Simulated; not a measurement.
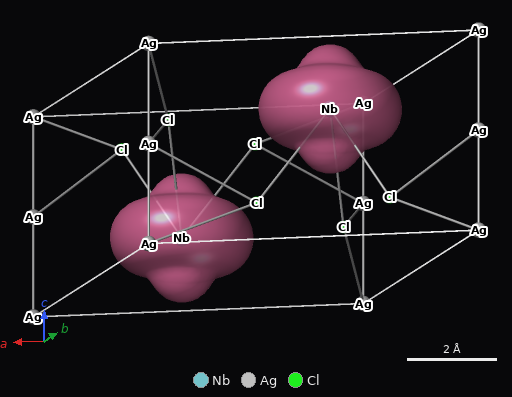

The picture shows: NbAgCl3. Isosurfaces of the spin density (up minus down) at +0.05 (teal) and −0.05 e/Å³ (pink), seen at an oblique angle. Sticks mark near contacts.

Space group P6₃/mmc; started from the hexagonal perovskite (2H)_194 prototype, which need not be the ambient phase; spin-polarised.

These are results of an electronic-structure code, DFT PBE, scalar-relativistic, plane waves, PAW, not measurements.

The density is the valence pseudo-density of a PAW calculation; it isn't the true density close to the nuclei.

```cif
data_structure
_symmetry_space_group_name_H-M 'P 1'
_symmetry_Int_Tables_number 1
_cell_length_a 7.5786
_cell_length_b 7.5786
_cell_length_c 4.6543
_cell_angle_alpha 90.000
_cell_angle_beta 90.000
_cell_angle_gamma 120.000
_cell_volume 231.51
loop_
_atom_site_label
_atom_site_type_symbol
_atom_site_fract_x
_atom_site_fract_y
_atom_site_fract_z
_atom_site_occupancy
Nb1 Nb 0.33333 0.66667 0.75000 1
Nb2 Nb 0.66667 0.33333 0.25000 1
Ag1 Ag 0.00000 0.00000 0.50000 1
Ag2 Ag 0.00000 0.00000 0.00000 1
Cl1 Cl 0.19876 0.39752 0.25000 1
Cl2 Cl 0.80124 0.19876 0.75000 1
Cl3 Cl 0.80124 0.60248 0.75000 1
Cl4 Cl 0.19876 0.80124 0.25000 1
Cl5 Cl 0.60248 0.80124 0.25000 1
Cl6 Cl 0.39752 0.19876 0.75000 1
```

**Where is the spin, and how is it ordered?**

The largest spin moments sit on Nb: −2.2 μB (×2) in one cell of 10 atoms: parallel moments (a ferromagnetic arrangement) in this solution. The cell of the calculation (10 atoms) carries 6.0 μB of net spin moment. Only one sign reaches the isovalue.

Run time: the PBE cell relaxation behind this (10 atoms in its input) took 5.5 min (wall time) on one thread of Arm Neoverse V1, with a peak memory of 1 GiB. Launch command: `dft run input.yaml --threads 1 --pin off --max-ram 2560MiB --backend cpu --events-out ev --progress --plain --runs-dir out`. The host was shared, and the program was a development build.
